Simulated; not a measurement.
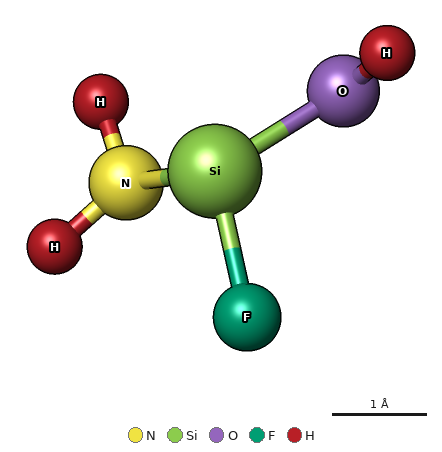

SiNH3OF (multiplicity 2), before the relaxation. The picture is a ball-and-stick view, seen at a tilt.

The start comes from PBE-D4/def2-SVP.

Level of theory: UKS PBE0-D4/def2-TZVP.

The input:
```yaml
crystal:
  periodic: [false, false, false]
  atoms:
    - {symbol: N, position_ang: [-0.478770, 1.096482, -0.111196]}
    - {symbol: Si, position_ang: [0.045615, -0.445752, 0.489950]}
    - {symbol: O, position_ang: [1.158304, -0.991554, -0.646794]}
    - {symbol: F, position_ang: [-1.319302, -1.370173, 0.521031]}
    - {symbol: H, position_ang: [0.229216, 1.816512, -0.282019]}
    - {symbol: H, position_ang: [-1.327704, 1.508403, 0.287267]}
    - {symbol: H, position_ang: [1.753842, -1.682016, -0.303939]}
basis:
  gaussian: {orbitals: def2-TZVP}
magnetization: {spin_polarized: true, initial_magnetization: 1}
hamiltonian: {xc: pbe0, dispersion: d4}
relax: {f_tol: 0.005, max_steps: 150}
```

What does the optimiser find from here?

The largest move after the best rigid fit is that of H5, 0.051 Å. By element the largest moves are H 0.051 Å, O 0.046 Å, N 0.043 Å, F 0.039 Å, Si 0.018 Å. Among the contacts that change: Si2–F4 1.649 → 1.603 Å, Si2–O3 1.682 → 1.641 Å, N1–Si2 1.736 → 1.703 Å, N1–H5 1.024 → 1.007 Å. Among the angles between lasting bonds that change: Si2–O3–H7 113.4° → 116.5°. After 6 accepted moves (8 points after the start) the energy has fallen by 0.087 eV. Largest force component: 1.1 eV/Å at the start, 0.0045 eV/Å at the end. The line search rejected the trial steps at points 3, 5 of the run, counted from 0.

Final geometry:

```xyz
7

N    -0.4661    1.0853   -0.0718
Si    0.0300   -0.4469    0.4804
O     1.1374   -0.9726   -0.6105
F    -1.2913   -1.3551    0.4978
H     0.2239    1.7779   -0.3147
H    -1.3102    1.5022    0.2864
H     1.7374   -1.6588   -0.3133
```

The end point in the same view:

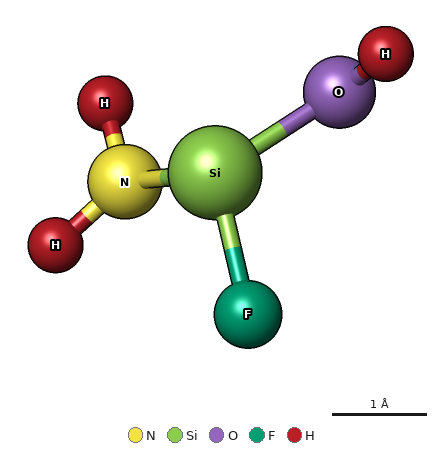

Time and hardware: a run of the PBE0-D4/def2-TZVP relaxation behind this (7 atoms in its input) needed 54 s of wall time on 2 threads of AMD EPYC 7R13. Command: `dft run in.yaml --threads 2 --pin off --events-out ev --progress --plain --max-ram 32768MiB --backend cpu`. The host was shared with other jobs. The program was a development build.
